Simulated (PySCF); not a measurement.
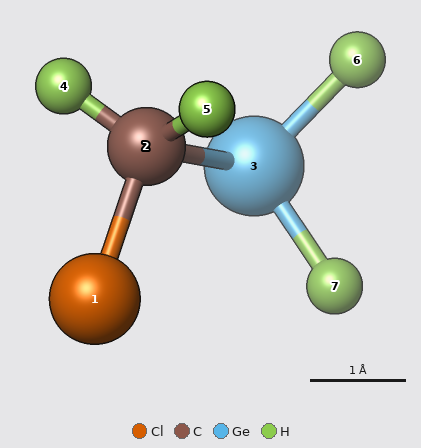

**Figure 1.** The starting structure (ball-and-stick view, seen at a tilt; atoms are numbered from 1 in the order of the input). Sticks mark near contacts. Bond lengths as drawn: C–Cl 1.76 Å, C–Ge 2.04 Å, C–H 1.09 Å and Ge–H 1.56 to 1.57 Å.

Geometry relaxation of CH₄ClGe (part 1 of 3)

- system: CH₄ClGe, multiplicity 2, SMILES Cl[CH2][GeH2]
- method: PBE/6-31G*, UKS (PySCF 2.14.0)

The geometry comes from this level: GFN2-xTB. Figures and captions count atoms from 1; the log counts them from 0 in places.

Output:
```
#|     Arguments passed to driver run_optimizer():      |#
convergence_set           GAU_TIGHT
customengine              <pyscf.geomopt.geometric_solver.PySCFEngine object>
maxiter                   60
----------------------------------------------------------
Custom engine selected.
Bonds will be generated from interatomic distances less than 1.20 times sum of covalent radii
21 internal coordinates being used (instead of 21 Cartesians)
Internal coordinate system (atoms numbered from 1):
Distance 1-2
Distance 2-3
Distance 2-4
Distance 2-5
Distance 3-6
Distance 3-7
Angle 1-2-3
Angle 1-2-4
Angle 1-2-5
Angle 3-2-4
Angle 3-2-5
Angle 4-2-5
Angle 2-3-6
Angle 2-3-7
Angle 6-3-7
Dihedral 1-2-3-6
Dihedral 1-2-3-7
Dihedral 4-2-3-6
Dihedral 4-2-3-7
Dihedral 5-2-3-6
Dihedral 5-2-3-7
Translation-X 1-7
Translation-Y 1-7
Translation-Z 1-7
Rotation-A 1-7
Rotation-B 1-7
Rotation-C 1-7
<class 'geometric.internal.Distance'> : 6
<class 'geometric.internal.Angle'> : 9
<class 'geometric.internal.Dihedral'> : 6
<class 'geometric.internal.TranslationX'> : 1
<class 'geometric.internal.TranslationY'> : 1
<class 'geometric.internal.TranslationZ'> : 1
<class 'geometric.internal.RotationA'> : 1
<class 'geometric.internal.RotationB'> : 1
<class 'geometric.internal.RotationC'> : 1
> ===== Optimization Info: ====
> Job type: Energy minimization
> Maximum number of optimization cycles: 60
> Initial / maximum trust radius (Angstrom): 0.100 / 0.300
> Convergence Criteria:
> Will converge when all 5 criteria are reached:
>  |Delta-E| < 1.00e-06
>  RMS-Grad  < 1.00e-05
>  Max-Grad  < 1.50e-05
>  RMS-Disp  < 4.00e-05
>  Max-Disp  < 6.00e-05
> === End Optimization Info ===

Geometry optimization cycle 1
Cartesian coordinates (Angstrom)
 Atom        New coordinates             dX        dY        dZ
  Cl  -0.025320  -1.558680  -1.388890    0.000000  0.000000  0.000000
   C  -0.681900  -0.245740  -0.416950    0.000000  0.000000  0.000000
  Ge   0.882020   0.931220   0.175410    0.000000  0.000000  0.000000
   H  -1.435980   0.269960  -1.003840    0.000000  0.000000  0.000000
   H  -1.136590  -0.676350   0.473230    0.000000  0.000000  0.000000
   H   0.438440   1.406130   1.604330    0.000000 -0.000000  0.000000
   H   1.959340  -0.126540   0.556720    0.000000  0.000000  0.000000

WARN: HOMO -0.196418128630683 >= LUMO -0.19641812863068

converged SCF energy = -2576.78301661561  <S^2> = 0.75121758  2S+1 = 2.0012172
--------------- UKS_Scanner gradients ---------------
         x                y                z
0 Cl    -0.0035967547     0.0152932791     0.0110114301
1 C    -0.0113535565    -0.0121145954     0.0007656432
2 Ge     0.0130543190     0.0101722833    -0.0098865337
3 H     0.0056479092    -0.0061861520     0.0032933852
4 H     0.0026505384     0.0007855891    -0.0090659620
5 H     0.0007853918    -0.0085661999    -0.0007771663
6 H    -0.0071902913     0.0006204747     0.0046664572
----------------------------------------------
cycle 1: E = -2576.78301662  dE = -2576.78  norm(grad) = 0.0365413
Step    0 : Gradient = 1.381e-02/1.928e-02 (rms/max) Energy = -2576.7830166156
Hessian Eigenvalues: 2.30000e-02 5.00000e-02 5.00000e-02 ... 2.94871e-01 3.49996e-01 3.52992e-01

Geometry optimization cycle 2
Cartesian coordinates (Angstrom)
 Atom        New coordinates             dX        dY        dZ
  Cl  -0.069431  -1.615971  -1.448020   -0.044111 -0.057291 -0.059130
   C  -0.679619  -0.268911  -0.431769    0.002281 -0.023171 -0.014820
  Ge   0.850459   0.880769   0.235424   -0.031561 -0.050451  0.060013
   H  -1.422804   0.299040  -1.008336    0.013176  0.029080 -0.004496
   H  -1.155684  -0.689946   0.468193   -0.019094 -0.013596 -0.005037
   H   0.435785   1.491976   1.635481   -0.002655  0.085846  0.031151
   H   2.041486  -0.097304   0.548501    0.082146  0.029236 -0.008219
converged SCF energy = -2576.78764345737  <S^2> = 0.7512382  2S+1 = 2.0012378
--------------- UKS_Scanner gradients ---------------
         x                y                z
0 Cl     0.0008598024     0.0010106822     0.0008156590
1 C    -0.0042059366    -0.0037595433    -0.0027184970
2 Ge     0.0016397061     0.0045849756    -0.0046412315
3 H    -0.0005946503    -0.0004082873     0.0000072947
4 H     0.0010515849     0.0013339596     0.0006832328
5 H     0.0009765552    -0.0012014795     0.0032500797
6 H     0.0002687984    -0.0015607241     0.0026093452
----------------------------------------------
cycle 2: E = -2576.78764346  dE = -0.00462684  norm(grad) = 0.0106321
Step    1 : Displace = 6.996e-02/9.336e-02 (rms/max) Trust = 1.000e-01 (=) Grad = 4.019e-03/6.727e-03 (rms/max) E (change) = -2576.7876434574 (-4.627e-03) Quality = 1.157
Hessian Eigenvalues: 2.29835e-02 4.99998e-02 5.00000e-02 ... 3.01189e-01 3.50573e-01 3.57339e-01

Geometry optimization cycle 3
Cartesian coordinates (Angstrom)
 Atom        New coordinates             dX        dY        dZ
  Cl  -0.090248  -1.622561  -1.461820   -0.020817 -0.006590 -0.013800
   C  -0.670215  -0.274177  -0.421267    0.009404 -0.005266  0.010502
  Ge   0.845189   0.855101   0.257653   -0.005270 -0.025669  0.022229
   H  -1.397256   0.317178  -0.996343    0.025548  0.018139  0.011994
   H  -1.169329  -0.707407   0.462584   -0.013644 -0.017461 -0.005608
   H   0.415754   1.516345   1.620291   -0.020031  0.024369 -0.015190
   H   2.066683  -0.084818   0.537801    0.025197  0.012486 -0.010700
converged SCF energy = -2576.78827493167  <S^2> = 0.75129015  2S+1 = 2.0012897
--------------- UKS_Scanner gradients ---------------
         x                y                z
0 Cl     0.0003255085    -0.0003785300    -0.0000622308
1 C    -0.0003586521    -0.0002254273    -0.0021058592
2 Ge    -0.0013320279     0.0009207054    -0.0010123988
3 H    -0.0003394596     0.0000371731    -0.0003398034
4 H     0.0006110974     0.0004912957     0.0015480404
5 H     0.0007966330    -0.0002963340     0.0011575612
6 H     0.0002939302    -0.0005505942     0.0008182945
----------------------------------------------
cycle 3: E = -2576.78827493  dE = -0.000631474  norm(grad) = 0.00385733
Step    2 : Displace = 2.892e-02/3.481e-02 (rms/max) Trust = 1.414e-01 (+) Grad = 1.458e-03/2.148e-03 (rms/max) E (change) = -2576.7882749317 (-6.315e-04) Quality = 1.300
Hessian Eigenvalues: 2.20766e-02 3.84854e-02 5.00000e-02 ... 3.02264e-01 3.51727e-01 3.58102e-01

Geometry optimization cycle 4
Cartesian coordinates (Angstrom)
 Atom        New coordinates             dX        dY        dZ
  Cl  -0.101228  -1.620258  -1.470177   -0.010980  0.002303 -0.008357
   C  -0.666510  -0.278516  -0.411231    0.003706 -0.004339  0.010036
  Ge   0.849797   0.842237   0.267383    0.004608 -0.012864  0.009730
   H  -1.383331   0.326698  -0.984318    0.013925  0.009520  0.012025
   H  -1.183925  -0.722892   0.455383   -0.014597 -0.015485 -0.007201
   H   0.402748   1.531511   1.605642   -0.013006  0.015166 -0.014648
   H   2.083398  -0.078951   0.535739    0.016715  0.005867 -0.002062
converged SCF energy = -2576.78840865477  <S^2> = 0.75132251  2S+1 = 2.0013221
--------------- UKS_Scanner gradients ---------------
         x                y                z
0 Cl    -0.0001686833    -0.0002829380     0.0000167786
1 C     0.0005152170     0.0005335682    -0.0008072988
2 Ge    -0.0007553544    -0.0000740966     0.0005034280
3 H    -0.0000227304    -0.0002042373    -0.0002012058
4 H     0.0000862550     0.0000907889     0.0005495909
5 H     0.0002845033    -0.0001241272     0.0000522387
6 H     0.0000579712     0.0000582397    -0.0001113192
----------------------------------------------
cycle 4: E = -2576.78840865  dE = -0.000133723  norm(grad) = 0.00163059
Step    3 : Displace = 1.881e-02/2.467e-02 (rms/max) Trust = 2.000e-01 (+) Grad = 6.163e-04/1.096e-03 (rms/max) E (change) = -2576.7884086548 (-1.337e-04) Quality = 1.174
Hessian Eigenvalues: 1.86136e-02 4.09929e-02 5.00000e-02 ... 3.01533e-01 3.50692e-01 3.57009e-01

Geometry optimization cycle 5
Cartesian coordinates (Angstrom)
 Atom        New coordinates             dX        dY        dZ
  Cl  -0.101655  -1.615765  -1.475195   -0.000428  0.004493 -0.005018
   C  -0.666400  -0.280658  -0.407402    0.000110 -0.002141  0.003829
  Ge   0.852664   0.839011   0.267289    0.002868 -0.003226 -0.000094
   H  -1.381192   0.329767  -0.977632    0.002138  0.003069  0.006686
   H  -1.187414  -0.729947   0.453767   -0.003488 -0.007056 -0.001616
   H   0.399411   1.538749   1.597924   -0.003337  0.007238 -0.007718
   H   2.085832  -0.081064   0.539410    0.002434 -0.002112  0.003671
converged SCF energy = -2576.78842735078  <S^2> = 0.75132785  2S+1 = 2.0013274
--------------- UKS_Scanner gradients ---------------
         x                y                z
0 Cl    -0.0001226158    -0.0001165713     0.0000754726
1 C     0.0002944728     0.0001615888    -0.0001451899
2 Ge    -0.0002231271    -0.0000179135     0.0004152033
3 H     0.0000651498    -0.0001243495    -0.0001297751
4 H    -0.0000887116     0.0001195840     0.0000809851
5 H     0.0000333941    -0.0001177349    -0.0000333280
6 H     0.0000384237     0.0000922139    -0.0002611265
----------------------------------------------
cycle 5: E = -2576.78842735  dE = -1.8696e-05  norm(grad) = 0.000741793
Step    4 : Displace = 7.106e-03/1.110e-02 (rms/max) Trust = 2.828e-01 (+) Grad = 2.804e-04/4.717e-04 (rms/max) E (change) = -2576.7884273508 (-1.870e-05) Quality = 1.422
Hessian Eigenvalues: 8.94822e-03 4.77807e-02 4.99999e-02 ... 3.02783e-01 3.51108e-01 3.58913e-01

Geometry optimization cycle 6
Cartesian coordinates (Angstrom)
 Atom        New coordinates             dX        dY        dZ
  Cl  -0.101364  -1.608216  -1.484372    0.000292  0.007549 -0.009178
   C  -0.666549  -0.283118  -0.404226   -0.000149 -0.002461  0.003176
  Ge   0.855800   0.835796   0.265509    0.003136 -0.003215 -0.001780
   H  -1.381975   0.332287  -0.968541   -0.000783  0.002520  0.009091
   H  -1.186942  -0.739669   0.452912    0.000472 -0.009722 -0.000855
   H   0.398165   1.550164   1.587188   -0.001246  0.011415 -0.010736
   H   2.084658  -0.086610   0.549255   -0.001174 -0.005546  0.009845
converged SCF energy = -2576.78844314399  <S^2> = 0.75133019  2S+1 = 2.0013298
--------------- UKS_Scanner gradients ---------------
         x                y                z
0 Cl    -0.0000109105     0.0000447756     0.0001208833
1 C    -0.0000206943    -0.0003022094     0.0003936839
2 Ge     0.0001903897     0.0001323673     0.0001470561
3 H     0.0001303873     0.0000132080    -0.0001031010
4 H    -0.0002129674     0.0001617762    -0.0002563946
5 H    -0.0001214542    -0.0001210953    -0.0000036065
6 H     0.0000418850     0.0000674997    -0.0002963780
----------------------------------------------
cycle 6: E = -2576.78844314  dE = -1.57932e-05  norm(grad) = 0.000792165
Step    5 : Displace = 1.029e-02/1.581e-02 (rms/max) Trust = 3.000e-01 (+) Grad = 2.994e-04/4.967e-04 (rms/max) E (change) = -2576.7884431440 (-1.579e-05) Quality = 1.536
Hessian Eigenvalues: 2.98329e-03 4.43401e-02 4.99978e-02 ... 3.06596e-01 3.54735e-01 3.66439e-01

Geometry optimization cycle 7
Cartesian coordinates (Angstrom)
 Atom        New coordinates             dX        dY        dZ
  Cl  -0.102416  -1.592177  -1.506055   -0.001052  0.016040 -0.021682
   C  -0.666121  -0.287368  -0.400180    0.000427 -0.004250  0.004045
  Ge   0.861424   0.829474   0.261729    0.005624 -0.006322 -0.003780
   H  -1.386696   0.335677  -0.949702   -0.004721  0.003390  0.018838
   H  -1.179639  -0.759467   0.452072    0.007303 -0.019798 -0.000840
   H   0.397890   1.575141   1.564432   -0.000275  0.024977 -0.022756
   H   2.078668  -0.099303   0.574458   -0.005990 -0.012694  0.025203
converged SCF energy = -2576.7884697229  <S^2> = 0.75133281  2S+1 = 2.0013324
--------------- UKS_Scanner gradients ---------------
         x                y                z
0 Cl     0.0001540315     0.0002239699     0.0001574012
1 C    -0.0004160038    -0.0008518788     0.0009821876
2 Ge     0.0005695906     0.0003241564    -0.0002420803
3 H     0.0002092703     0.0001934651    -0.0000863750
4 H    -0.0003429540     0.0001981858    -0.0006004695
5 H    -0.0002264323    -0.0001106444     0.0000686411
6 H     0.0000482235     0.0000185884    -0.0002780245
----------------------------------------------
cycle 7: E = -2576.78846972  dE = -2.65789e-05  norm(grad) = 0.00179013
Step    6 : Displace = 2.284e-02/3.404e-02 (rms/max) Trust = 3.000e-01 (=) Grad = 6.766e-04/1.365e-03 (rms/max) E (change) = -2576.7884697229 (-2.658e-05) Quality = 1.564
Hessian Eigenvalues: 1.09945e-03 4.23456e-02 4.99974e-02 ... 3.12771e-01 3.56144e-01 3.81256e-01

Geometry optimization cycle 8
Cartesian coordinates (Angstrom)
 Atom        New coordinates             dX        dY        dZ
  Cl  -0.108977  -1.558420  -1.553611   -0.006562  0.033756 -0.047556
   C  -0.663485  -0.295101  -0.394802    0.002637 -0.007732  0.005378
  Ge   0.872665   0.816017   0.254811    0.011241 -0.013458 -0.006918
   H  -1.398923   0.340260  -0.909822   -0.012226  0.004583  0.039880
   H  -1.156447  -0.799492   0.450548    0.023192 -0.040025 -0.001524
   H   0.398942   1.626582   1.514931    0.001052  0.051442 -0.049501
   H   2.062396  -0.124802   0.632705   -0.016272 -0.025499  0.058247
converged SCF energy = -2576.7885153639  <S^2> = 0.75133697  2S+1 = 2.0013365
--------------- UKS_Scanner gradients ---------------
         x                y                z
0 Cl     0.0003580403     0.0004143766     0.0001686375
1 C    -0.0007824737    -0.0014136285     0.0015459090
2 Ge     0.0008489564     0.0005116538    -0.0007388113
3 H     0.0002741978     0.0003909996    -0.0000553923
4 H    -0.0004795278     0.0002070719    -0.0009009201
5 H    -0.0002622324    -0.0000520022     0.0001623665
6 H     0.0000355227    -0.0000599213    -0.0001807365
----------------------------------------------
cycle 8: E = -2576.78851536  dE = -4.5641e-05  norm(grad) = 0.00288238
Step    7 : Displace = 4.954e-02/7.194e-02 (rms/max) Trust = 3.000e-01 (=) Grad = 1.089e-03/2.236e-03 (rms/max) E (change) = -2576.7885153639 (-4.564e-05) Quality = 1.433
Hessian Eigenvalues: 6.91787e-04 4.12983e-02 4.99973e-02 ... 3.10408e-01 3.56388e-01 3.73471e-01
```

The PySCF run behind this (7 atoms in its input) took 6.9 min of wall time on one thread of Arm Neoverse V1. The host was shared, so the time is rough.
